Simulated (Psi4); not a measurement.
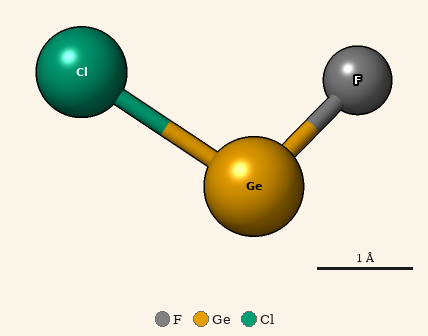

**Figure 1.** The structure as given in the input (ball-and-stick view, seen at a tilt). Sticks mark near contacts. Bond lengths as drawn: Cl–Ge 2.18 Å and F–Ge 1.75 Å.

**Geometry relaxation of GeClF (part 1 of 3)**

The run: geometry relaxation of GeClF. Method and program: SCAN/def2-TZVP, RKS (Psi4 1.11).

The run did not end well. The geometry comes from this level: PBE0-D4/def2-TZVP.

### Input (job.in)
```
memory 1.6 GB

molecule mol {
  0 1
  F      0.110400     1.418700     0.206200
  Ge    -0.762800     0.035600    -0.410300
  Cl     0.641600    -1.519100     0.191000
  symmetry c1
}

set basis def2-TZVP
set puream true
set scf_type pk
set dft_radial_points 75
set dft_spherical_points 302
set g_convergence gau_tight
set geom_maxiter 50

opt("scan")
```

Launched with:
```bash
psi4 -n 1 job.in job.out
```

### What the program printed
```
Psi4 1.11 release

gradient() will perform analytic gradient computation.

   => Loading Basis Set <=

    Name: DEF2-TZVP
    Role: ORBITAL
    Keyword: BASIS

         ---------------------------------------------------------
                                   SCF
                              RKS Reference
                        1 Threads,   1525 MiB Core
         ---------------------------------------------------------

  ==> Geometry <==

    Molecular point group: c1
    Full point group: Cs

    Geometry (in Angstrom), charge = 0, multiplicity = 1:

       Center              X                  Y                   Z               Mass
    ------------   -----------------  -----------------  -----------------  -----------------
         F            0.487872817879     1.609328188104     0.000000000000    18.998403162730
         GE          -0.573631200357     0.220542632566    -0.000000000000    73.921177761000
         CL           0.947548658401    -1.340548324844     0.000000000000    34.968852682000

  Running in c1 symmetry.

  Rotational constants: A =      0.41908  B =      0.12426  C =      0.09584 [cm^-1]
  Rotational constants: A =  12563.66539  B =   3725.36707  C =   2873.36067 [MHz]
  Nuclear repulsion =  246.377351934708940

  Charge       = 0
  Multiplicity = 1
  Electrons    = 58
  Nalpha       = 29
  Nbeta        = 29

  ==> Algorithm <==

  SCF Algorithm Type is PK.
  DIIS enabled.
  MOM disabled.
  Fractional occupation disabled.
  Guess Type is SAD.
  Energy threshold   = 1.00e-08
  Density threshold  = 1.00e-08
  Integral threshold = 1.00e-12

  ==> Primary Basis <==

  Basis Set: DEF2-TZVP
    Blend: DEF2-TZVP
    Number of shells: 40
    Number of basis functions: 116
    Number of Cartesian functions: 133
    Spherical Harmonics?: true
    Max angular momentum: 3

  ==> DFT Potential <==

   => LibXC <=

    Version 7.1.2

   => Composite Functional: SCAN <=

    Deriv               =              1
    GGA                 =           TRUE
    Meta                =           TRUE

    Exchange Hybrid     =          FALSE
    MP2 Hybrid          =          FALSE

   => Exchange Functionals <=

    1.0000   XC_MGGA_X_SCAN

   => Correlation Functionals <=

    1.0000   XC_MGGA_C_SCAN

   => LibXC Density Thresholds  <==

    XC_MGGA_C_SCAN:  1.00E-15
    XC_MGGA_X_SCAN:  1.00E-15

   => Molecular Quadrature <=

    Radial Scheme          =       TREUTLER
    Pruning Scheme         =           NONE
    Nuclear Scheme         =       TREUTLER

    Blocking Scheme        =         OCTREE
    BS radius alpha        =              1
    Pruning alpha          =              1
    Radial Points          =             75
    Spherical Points       =            302
    Total Points           =          63800
    Total Blocks           =            547
    Max Points             =            256
    Max Functions          =            109
    Weights Tolerance      =       1.00E-15

  ==> Integral Setup <==

  Using in-core PK algorithm.
   Calculation information:
      Number of atoms:                   3
      Number of AO shells:              40
      Number of primitives:             85
      Number of atomic orbitals:       133
      Number of basis functions:       116

      Integral cutoff                 1.00e-12
      Number of threads:                 1

  Performing in-core PK
  Using 46056582 doubles for integral storage.
  We computed 279222 shell quartets total.
  Whereas there are 336610 unique shell quartets.

  ==> DiskJK: Disk-Based J/K Matrices <==

    J tasked:                  Yes
    K tasked:                   No
    wK tasked:                  No
    Memory [MiB]:             1029
    Schwarz Cutoff:          1E-12

  Cached 25.0% of DFT collocation blocks in 0.097 [GiB].

  Minimum eigenvalue in the overlap matrix is 7.6415013444E-03.
  Reciprocal condition number of the overlap matrix is 1.8857042185E-03.
    Using symmetric orthogonalization.

  ==> Pre-Iterations <==

  SCF Guess: Superposition of Atomic Densities via on-the-fly atomic UHF (no occupation information).

   -------------------------
    Irrep   Nso     Nmo
   -------------------------
     A        116     116
   -------------------------
    Total     116     116
   -------------------------

  ==> Iterations <==

                        Total Energy        Delta E     RMS |[F,P]|

   @RKS iter SAD: -2634.02811724602952   -2.63403e+03   0.00000e+00
   @RKS iter   1: -2636.00327105800625   -1.97515e+00   2.61632e-02 DIIS/ADIIS
   @RKS iter   2: -2631.40203671197969    4.60123e+00   5.87596e-02 DIIS/ADIIS
   @RKS iter   3: -2637.35393340491146   -5.95190e+00   6.76086e-03 DIIS/ADIIS
   @RKS iter   4: -2637.43223047171932   -7.82971e-02   1.34964e-03 DIIS/ADIIS
   @RKS iter   5: -2637.44069399440559   -8.46352e-03   7.19327e-04 DIIS/ADIIS
   @RKS iter   6: -2637.44328520303907   -2.59121e-03   1.83794e-04 DIIS/ADIIS
   @RKS iter   7: -2637.44348951296479   -2.04310e-04   5.24452e-05 DIIS
   @RKS iter   8: -2637.44350459559109   -1.50826e-05   1.26990e-05 DIIS
   @RKS iter   9: -2637.44350572846406   -1.13287e-06   2.30141e-06 DIIS
   @RKS iter  10: -2637.44350576725219   -3.87881e-08   4.59889e-07 DIIS
   @RKS iter  11: -2637.44350576842771   -1.17552e-09   1.24617e-07 DIIS
   @RKS iter  12: -2637.44350576852503   -9.73159e-11   3.18201e-08 DIIS
   @RKS iter  13: -2637.44350576852776   -2.72848e-12   4.61769e-09 DIIS
  Energy and wave function converged.

  ==> Post-Iterations <==

   Electrons on quadrature grid:
      Ntotal   =   58.0000237700 ; deviation = 2.377e-05

    Orbital Energies [Eh]
    ---------------------

    Doubly Occupied:

       1A   -398.287061     2A   -101.252487     3A    -49.762248
       4A    -44.197932     5A    -44.195509     6A    -44.194318
       7A    -24.483056     8A     -9.390419     9A     -7.125807
      10A     -7.122674    11A     -7.120454    12A     -6.222807
      13A     -4.368042    14A     -4.362010    15A     -4.358533
      16A     -1.194665    17A     -1.178065    18A     -1.177857
      19A     -1.175290    20A     -1.171099    21A     -1.105600
      22A     -0.782573    23A     -0.508097    24A     -0.399616
      25A     -0.385259    26A     -0.379056    27A     -0.317097
      28A     -0.306678    29A     -0.279256

    Virtual:

      30A     -0.132146    31A     -0.025919    32A     -0.006330
      33A      0.171001    34A      0.182574    35A      0.213105
      36A      0.220692    37A      0.225191    38A      0.243899
      39A      0.275123    40A      0.299352    41A      0.335136
      42A      0.369991    43A      0.380883    44A      0.407599
      45A      0.416133    46A      0.437660    47A      0.531625
      48A      0.540379    49A      0.570844    50A      0.632407
      51A      0.668554    52A      0.704906    53A      0.855636
      54A      0.871661    55A      0.878093    56A      0.917111
      57A      0.995764    58A      1.000664    59A      1.001062
      60A      1.064629    61A      1.102281    62A      1.106848
      63A      1.132917    64A      1.179009    65A      1.277172
      66A      1.358589    67A      1.769081    68A      1.775081
      69A      1.865868    70A      1.885886    71A      1.890078
      72A      2.007396    73A      2.009334    74A      2.101855
      75A      2.103292    76A      2.112434    77A      2.146939
      78A      2.250720    79A      2.265249    80A      2.272040
      81A      2.286405    82A      2.293461    83A      2.357986
      84A      2.377241    85A      2.441919    86A      2.620264
      87A      2.637236    88A      2.685179    89A      2.735358
      90A      2.793702    91A      2.819575    92A      3.288510
      93A      3.351470    94A      3.457672    95A      3.695898
      96A      3.974831    97A      3.999839    98A      4.739488
      99A      5.431532   100A      7.007235   101A      7.008162
     102A      7.008306   103A      7.014799   104A      7.043848
     105A      7.050839   106A      7.085810   107A      8.370562
     108A      8.377054   109A      8.596908   110A      8.618591
     111A      8.960917   112A     10.746586   113A     10.758704
     114A     11.012041   115A     24.959482   116A     56.895327

    Final Occupation by Irrep:
              A
    DOCC [    29 ]
    NA   [    29 ]
    NB   [    29 ]

  @RKS Final Energy: -2637.44350576852776

   => Energetics <=

    Nuclear Repulsion Energy =            246.3773519347089405
    One-Electron Energy =               -4160.7413493080257467
    Two-Electron Energy =                1394.9673630221398071
    DFT Exchange-Correlation Energy =    -118.0468714173502462
    Empirical Dispersion Energy =           0.0000000000000000
    VV10 Nonlocal Energy =                  0.0000000000000000
    Total Energy =                      -2637.4435057685277570

Computation Completed

Properties will be evaluated at   0.000000,   0.000000,   0.000000 [a0]

Properties computed using the SCF density matrix

 Multipole Moments:

 ------------------------------------------------------------------------------------
     Multipole            Electronic (a.u.)      Nuclear  (a.u.)        Total (a.u.)
 ------------------------------------------------------------------------------------

 L = 1.  Multiply by 2.5417464519 to convert [e a0] to [Debye]
 Dipole X            :         -4.8851456            4.0496531           -0.8354925
 Dipole Y            :          2.2878551           -2.3583850           -0.0705299
 Dipole Z            :         -0.0000000            0.0000000           -0.0000000
 Magnitude           :                                                    0.8384642

 ------------------------------------------------------------------------------------

	total time  =         21 seconds =       0.35 minutes

         ------------------------------------------------------------
                                   SCF GRAD
         ------------------------------------------------------------

  ==> Geometry <==

    Molecular point group: c1
    Full point group: Cs

    Geometry (in Angstrom), charge = 0, multiplicity = 1:

       Center              X                  Y                   Z               Mass
    ------------   -----------------  -----------------  -----------------  -----------------
         F            0.487872817879     1.609328188104     0.000000000000    18.998403162730
         GE          -0.573631200357     0.220542632566    -0.000000000000    73.921177761000
         CL           0.947548658401    -1.340548324844     0.000000000000    34.968852682000

  Nuclear repulsion =  246.377351934708940

  ==> Basis Set <==

  Basis Set: DEF2-TZVP
    Blend: DEF2-TZVP
    Number of shells: 40
    Number of basis functions: 116
    Number of Cartesian functions: 133
    Spherical Harmonics?: true
    Max angular momentum: 3

  ==> DirectJKGrad: Integral-Direct SCF Gradients <==

    Gradient:                    1
    J tasked:                  Yes
    K tasked:                   No
    wK tasked:                  No
    Integrals threads:           1
    Schwarz Cutoff:          1E-12

   => Molecular Quadrature <=

    Radial Scheme          =       TREUTLER
    Pruning Scheme         =           NONE
    Nuclear Scheme         =       TREUTLER

    Blocking Scheme        =         OCTREE
    BS radius alpha        =              1
    Pruning alpha          =              1
    Radial Points          =             75
    Spherical Points       =            302
    Total Points           =          63800
    Total Blocks           =            547
    Max Points             =            256
    Max Functions          =            109
    Weights Tolerance      =       1.00E-15

  -Total Gradient:
     Atom            X                  Y                   Z
    ------   -----------------  -----------------  -----------------
       1       -0.019085595984    -0.025799573327     0.000000000000
       2        0.122636412028     0.020529524427     0.000000000000
       3       -0.031480342622     0.031110715485     0.000000000001

	total time  =         23 seconds =       0.38 minutes

    			-----------------------------------------

    			 OPTKING 3.0: for geometry optimizations

    			        with contributions from

    			-----------------------------------------

	                            ===> Fragment 1 <==

	 Z (Atomic Numbers)          Masses                          Geom
	       9.000000            18.998403          0.92194601  3.04118952  0.00000000
	      32.000000            73.921178         -1.08400587  0.41676517 -0.00000000
	      17.000000            34.968853          1.79060745 -2.53326919  0.00000000

	 - Coordinate -           - BOHR/RAD -       - ANG/DEG -
	 R(1,2)           =         3.303248           1.748003
	 R(2,3)           =         4.118993           2.179677
	 B(1,2,3)         =         1.716527          98.349741

	        --- Internal Coordinate Step in ANG or DEG, aJ/ANG or AJ/DEG ---
	-------------------------------------------------------------------------------
	           Coordinate      Previous         Force          Change          New
	           ----------      --------        ------          ------        ------
	               R(1,2)       1.74800        0.47184        0.08837       1.83638
	               R(2,3)       2.17968        0.42709        0.11569       2.29537
	             B(1,2,3)      98.34974       -0.00502      -13.21879      85.13095
	-------------------------------------------------------------------------------

	                                 ==> Convergence Check <==

	Measures of convergence in internal coordinates in au.

	Criteria marked as inactive (o), active & met (*), and active & unmet ( ).

	----------------------------------------------------------------------------------------------~
	   Step    Total Energy     Delta E     Max Force     RMS Force      Max Disp      RMS Disp   ~
	----------------------------------------------------------------------------------------------~
	  Convergence Criteria              o    1.50e-05 *    1.00e-05 *    6.00e-05 *    4.00e-05 *~
	----------------------------------------------------------------------------------------------~
	     1   -2637.44350577   -2.64e+03 o    6.60e-02      5.87e-02      2.31e-01      2.07e-01    ~
	----------------------------------------------------------------------------------------------

Next Geometry in Ang
	Fragment 1 (Ang)

	    F   0.5786129630   1.5196868885   0.0000000000
	   Ge  -0.7300627106   0.2314149399  -0.0000000000
	   Cl   1.0132400235  -1.2617793326   0.0000000000

    Structure for next step:
    Molecular point group: c1
    Full point group: Cs

    Geometry (in Angstrom), charge = 0, multiplicity = 1:

    F            0.637590399277     1.505181170967     0.000000000000
    GE          -0.671085274303     0.216909222331    -0.000000000000
    CL           1.072217459845    -1.276285050207     0.000000000000

gradient() will perform analytic gradient computation.

  ==> Geometry <==

    Molecular point group: c1
    Full point group: Cs

    Geometry (in Angstrom), charge = 0, multiplicity = 1:

       Center              X                  Y                   Z               Mass
    ------------   -----------------  -----------------  -----------------  -----------------
         F            0.637590399277     1.505181170967     0.000000000000    18.998403162730
         GE          -0.671085274303     0.216909222331    -0.000000000000    73.921177761000
         CL           1.072217459845    -1.276285050207     0.000000000000    34.968852682000

  Running in c1 symmetry.

  Rotational constants: A =      0.33407  B =      0.12558  C =      0.09127 [cm^-1]
  Rotational constants: A =  10015.23070  B =   3764.85338  C =   2736.25871 [MHz]
  Nuclear repulsion =  237.164896780866400

  Charge       = 0
  Multiplicity = 1
  Electrons    = 58
  Nalpha       = 29
  Nbeta        = 29

[... cut ...]

	                            ===> Fragment 1 <==

	 Z (Atomic Numbers)          Masses                          Geom
	       9.000000            18.998403          1.28559859  2.81445586  0.00000000
	      32.000000            73.921178         -1.33460875  0.42379161 -0.00000000
	      17.000000            34.968853          2.12278998 -2.42493922  0.00000000

	 - Coordinate -           - BOHR/RAD -       - ANG/DEG -
	 R(1,2)           =         3.546937           1.876958
	 R(2,3)           =         4.479830           2.370624
	 B(1,2,3)         =         1.428797          81.864057

	        --- Internal Coordinate Step in ANG or DEG, aJ/ANG or AJ/DEG ---
	-------------------------------------------------------------------------------
	           Coordinate      Previous         Force          Change          New
	           ----------      --------        ------          ------        ------
	               R(1,2)       1.87696        0.05748        0.00021       1.87717
	               R(2,3)       2.37062        0.13144        0.00048       2.37110
	             B(1,2,3)      81.86406       -0.00022       -0.00932      81.85474
	-------------------------------------------------------------------------------

	                                 ==> Convergence Check <==

	Measures of convergence in internal coordinates in au.

	Criteria marked as inactive (o), active & met (*), and active & unmet ( ).
```

Time and hardware: the Psi4 run behind this (3 atoms in its input) was stopped at its time limit after 9.6 min of wall time on one thread of Intel Xeon Platinum 8259CL (Skylake/Cascade Lake). The host was shared, so the time is rough.
